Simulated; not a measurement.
# Run report: CH6CuNO, molecular dynamics (part 2 of 2)

The same run, continued: CH6CuNO (Cu(NH3)(OMe)); RKS BLYP/6-31G*. The geometry comes from this level: PBE-D4/def2-SVP.

Geometry of the input (Å):
```
Cu -0.0137  -0.4878  0.3913
N  0.0413  -0.6622  2.3069
H  -0.8409  -0.3716  2.7567
H  0.7885  -0.0897  2.7294
H  0.2150  -1.6357  2.6039
O  -0.0656  -0.4960  -1.3941
C  -0.0374  0.6653  -2.1493
H  -0.9143  1.3562  -1.9962
H  -0.0496  0.4132  -3.2432
H  0.8767  1.3081  -2.0053
```

Trajectory as extended XYZ, continued:
```
10
Properties=species:S:1:pos:R:3:forces:R:3 step=5 time_fs=2.5 energy=-49305.37033 temperature=614.9
Cu   -0.0195   -0.4904    0.3827    0.2959   0.1159   0.4179
N     0.0467   -0.6528    2.3270    3.5358  -2.8260  -1.9615
H    -0.7804   -0.3474    2.6915   -3.5693   0.8849   1.6053
H     0.7600   -0.1345    2.8456    0.4749   0.4332  -0.1406
H     0.2338   -1.6734    2.6551   -0.6671   1.4970  -0.5476
O    -0.0485   -0.4958   -1.3797    0.2745  -0.2712   0.5816
C    -0.0361    0.6707   -2.1569   -0.2672   1.2881  -0.8452
H    -0.9034    1.3760   -1.8507    0.7436  -0.6656  -0.7494
H    -0.1453    0.3705   -3.3018    0.1219   0.6601   1.8039
H     0.9113    1.3609   -2.0650   -0.9429  -1.1165  -0.1644
10
Properties=species:S:1:pos:R:3:forces:R:3 step=6 time_fs=3.0 energy=-49305.38116 temperature=623.8
Cu   -0.0206   -0.4909    0.3810    0.3489   0.1330   0.5481
N     0.0494   -0.6522    2.3300    2.9530  -2.5305  -1.5623
H    -0.7910   -0.3368    2.6890   -2.8988   0.6152   1.2931
H     0.7574   -0.1408    2.8684    0.4071   0.4251  -0.2448
H     0.2338   -1.6719    2.6622   -0.7234   1.4709  -0.5697
O    -0.0450   -0.4960   -1.3764    0.3169  -0.2109   0.4085
C    -0.0360    0.6726   -2.1590   -0.3576   1.2028  -0.6930
H    -0.8966    1.3756   -1.8256    0.7488  -0.6591  -0.8662
H    -0.1639    0.3657   -3.3025    0.1498   0.7174   1.8537
H     0.9123    1.3646   -2.0779   -0.9446  -1.1640  -0.1674
10
Properties=species:S:1:pos:R:3:forces:R:3 step=7 time_fs=3.5 energy=-49305.42318 temperature=662.6
Cu   -0.0217   -0.4915    0.3793    0.3972   0.1527   0.6766
N     0.0526   -0.6521    2.3327    2.0307  -1.9847  -1.0498
H    -0.8086   -0.3246    2.6896   -1.8753   0.2242   0.8586
H     0.7558   -0.1461    2.8906    0.2986   0.3959  -0.3692
H     0.2320   -1.6668    2.6679   -0.7497   1.3360  -0.5588
O    -0.0414   -0.4962   -1.3731    0.3560  -0.1672   0.2418
C    -0.0359    0.6747   -2.1613   -0.4464   1.0837  -0.5033
H    -0.8880    1.3737   -1.8025    0.7144  -0.6190  -0.9584
H    -0.1821    0.3626   -3.2987    0.1702   0.7468   1.8241
H     0.9111    1.3655   -2.0913   -0.8956  -1.1684  -0.1618
10
Properties=species:S:1:pos:R:3:forces:R:3 step=8 time_fs=4.0 energy=-49305.46580 temperature=702.8
Cu   -0.0228   -0.4920    0.3776    0.4399   0.1749   0.8041
N     0.0561   -0.6523    2.3353    1.0195  -1.2941  -0.5488
H    -0.8306   -0.3120    2.6922   -0.7637  -0.1916   0.4161
H     0.7549   -0.1504    2.9120    0.1657   0.3537  -0.5062
H     0.2285   -1.6585    2.6723   -0.7470   1.0929  -0.5129
O    -0.0378   -0.4964   -1.3698    0.3919  -0.1398   0.0830
C    -0.0359    0.6771   -2.1636   -0.5314   0.9322  -0.2783
H    -0.8777    1.3703   -1.7818    0.6407  -0.5455  -1.0216
H    -0.1999    0.3612   -3.2906    0.1792   0.7468   1.7135
H     0.9077    1.3636   -2.1049   -0.7948  -1.1295  -0.1489
10
Properties=species:S:1:pos:R:3:forces:R:3 step=9 time_fs=4.5 energy=-49305.48913 temperature=725.2
Cu   -0.0239   -0.4925    0.3760    0.4767   0.1989   0.9309
N     0.0598   -0.6527    2.3377    0.0968  -0.5408  -0.1444
H    -0.8545   -0.2997    2.6959    0.2429  -0.5592   0.0380
H     0.7544   -0.1539    2.9321    0.0259   0.3060  -0.6458
H     0.2232   -1.6476    2.6755   -0.7170   0.7439  -0.4304
O    -0.0341   -0.4966   -1.3664    0.4245  -0.1270  -0.0674
C    -0.0360    0.6796   -2.1660   -0.6108   0.7490  -0.0163
H    -0.8658    1.3656   -1.7635    0.5290  -0.4390  -1.0520
H    -0.2172    0.3617   -3.2783    0.1723   0.7149   1.5179
H     0.9024    1.3590   -2.1190   -0.6403  -1.0467  -0.1306
10
Properties=species:S:1:pos:R:3:forces:R:3 step=10 time_fs=5.0 energy=-49305.48636 temperature=722.8
Cu   -0.0249   -0.4930    0.3744    0.5081   0.2238   1.0571
N     0.0635   -0.6532    2.3402   -0.6601   0.2264   0.1270
H    -0.8778   -0.2889    2.6996    1.0538  -0.8441  -0.2497
H     0.7540   -0.1566    2.9507   -0.1047   0.2590  -0.7776
H     0.2161   -1.6349    2.6776   -0.6629   0.2973  -0.3116
O    -0.0304   -0.4969   -1.3631    0.4535  -0.1259  -0.2096
C    -0.0363    0.6823   -2.1684   -0.6821   0.5353   0.2872
H    -0.8527    1.3598   -1.7477    0.3812  -0.3000  -1.0460
H    -0.2342    0.3639   -3.2624    0.1446   0.6482   1.2319
H     0.8955    1.3520   -2.1334   -0.4312  -0.9200  -0.1087
10
Properties=species:S:1:pos:R:3:forces:R:3 step=11 time_fs=5.5 energy=-49305.45874 temperature=696.5
Cu   -0.0260   -0.4934    0.3729    0.5346   0.2486   1.1817
N     0.0671   -0.6536    2.3427   -1.2443   0.9754   0.2655
H    -0.8986   -0.2800    2.7027    1.6540  -1.0402  -0.4511
H     0.7533   -0.1587    2.9675   -0.2132   0.2169  -0.8918
H     0.2075   -1.6215    2.6790   -0.5899  -0.2246  -0.1617
O    -0.0266   -0.4971   -1.3597    0.4782  -0.1324  -0.3449
C    -0.0366    0.6850   -2.1707   -0.7416   0.2938   0.6369
H    -0.8387    1.3534   -1.7344    0.2006  -0.1303  -1.0011
H    -0.2508    0.3676   -3.2436    0.0906   0.5445   0.8522
H     0.8877    1.3427   -2.1480   -0.1691  -0.7516  -0.0858
10
Properties=species:S:1:pos:R:3:forces:R:3 step=12 time_fs=6.0 energy=-49305.41120 temperature=651.1
Cu   -0.0270   -0.4939    0.3713    0.5570   0.2720   1.3034
N     0.0705   -0.6539    2.3452   -1.6796   1.6690   0.2934
H    -0.9154   -0.2736    2.7048    2.0656  -1.1565  -0.5818
H     0.7522   -0.1603    2.9821   -0.2902   0.1823  -0.9801
H     0.1975   -1.6087    2.6800   -0.5060  -0.7780   0.0056
O    -0.0227   -0.4974   -1.3565    0.4981  -0.1418  -0.4749
C    -0.0372    0.6879   -2.1729   -0.7835   0.0296   1.0336
H    -0.8242    1.3466   -1.7235   -0.0068   0.0668  -0.9166
H    -0.2672    0.3727   -3.2227    0.0061   0.4039   0.3822
H     0.8794    1.3316   -2.1628    0.1393  -0.5473  -0.0648
10
Properties=species:S:1:pos:R:3:forces:R:3 step=13 time_fs=6.5 energy=-49305.35145 temperature=594.0
Cu   -0.0280   -0.4944    0.3699    0.5760   0.2929   1.4204
N     0.0736   -0.6539    2.3477   -1.9944   2.2501   0.2456
H    -0.9273   -0.2700    2.7054    2.3199  -1.2052  -0.6590
H     0.7503   -0.1615    2.9943   -0.3299   0.1571  -1.0361
H     0.1862   -1.5977    2.6810   -0.4206  -1.2947   0.1673
O    -0.0188   -0.4977   -1.3533    0.5124  -0.1490  -0.6016
C    -0.0378    0.6907   -2.1749   -0.8005  -0.2487   1.4682
H    -0.8097    1.3399   -1.7147   -0.2317   0.2851  -0.7946
H    -0.2836    0.3787   -3.2009   -0.1100   0.2310  -0.1611
H     0.8715    1.3192   -2.1778    0.4789  -0.3186  -0.0491
10
Properties=species:S:1:pos:R:3:forces:R:3 step=14 time_fs=7.0 energy=-49305.29068 temperature=536.2
Cu   -0.0290   -0.4948    0.3685    0.5921   0.3108   1.5311
N     0.0764   -0.6535    2.3503   -2.2098   2.6438   0.1611
H    -0.9336   -0.2693    2.7045    2.4426  -1.1966  -0.6951
H     0.7476   -0.1623    3.0041   -0.3294   0.1424  -1.0551
H     0.1740   -1.5898    2.6824   -0.3417  -1.6904   0.2936
O    -0.0147   -0.4980   -1.3502    0.5203  -0.1493  -0.7271
C    -0.0387    0.6935   -2.1766   -0.7852  -0.5294   1.9152
H    -0.7958    1.3340   -1.7079   -0.4603   0.5149  -0.6417
H    -0.3002    0.3852   -3.1795   -0.2527   0.0378  -0.7406
H     0.8647    1.3061   -2.1929    0.8241  -0.0840  -0.0413
10
Properties=species:S:1:pos:R:3:forces:R:3 step=15 time_fs=7.5 energy=-49305.24311 temperature=491.2
Cu   -0.0299   -0.4953    0.3671    0.6058   0.3248   1.6346
N     0.0788   -0.6527    2.3530   -2.3377   2.7765   0.0730
H    -0.9341   -0.2714    2.7019    2.4477  -1.1366  -0.6973
H     0.7442   -0.1627    3.0114   -0.2879   0.1390  -1.0345
H     0.1609   -1.5860    2.6845   -0.2723  -1.8865   0.3562
O    -0.0106   -0.4984   -1.3472    0.5210  -0.1383  -0.8529
C    -0.0397    0.6962   -2.1779   -0.7333  -0.7984   2.3290
H    -0.7829    1.3293   -1.7027   -0.6745   0.7424  -0.4693
H    -0.3175    0.3919   -3.1599   -0.4077  -0.1554  -1.2961
H     0.8599    1.2927   -2.2081    1.1389   0.1325  -0.0428
```

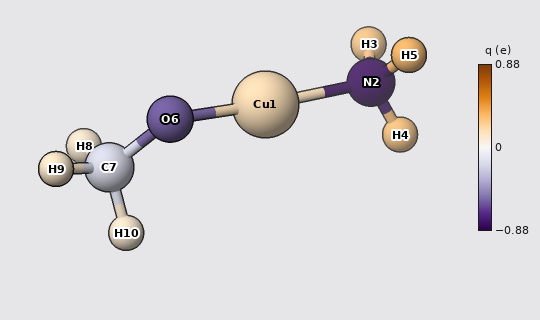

Mulliken charges, as the colour of each atom (ball-and-stick view, seen at a tilt; atoms are numbered from 1 in the order of the input). By element: Cu +0.18, N −0.84, H +0.11 to +0.36, O −0.57 and C −0.16 e.

Summary:

- outcome: finished
- mean temperature over the second half: 640 K
- trajectory: 15 steps, 7.5 fs
- ensemble: nvt_nose_hoover
- temperature in the input: 1000 K
- time step: 0.5 fs
- potential energy (last step): −49305.2435 eV
- SCF solution under orbital rotations (last step): stable
- largest force (length of the vector) (last step): 3.630 eV/Å
- dipole moment (last step): 6.10 D
- wall time: 26 s (CPU time 44 s)
- peak memory: 0.37 GiB

Remarks:

So short a trajectory is not equilibrated. The mean temperature stays far from the 1000 K of the thermostat over the second half: the run isn't equilibrated.

Hardware used: 2 threads of AMD EPYC 7R13. The host was shared, and the program was a development build.
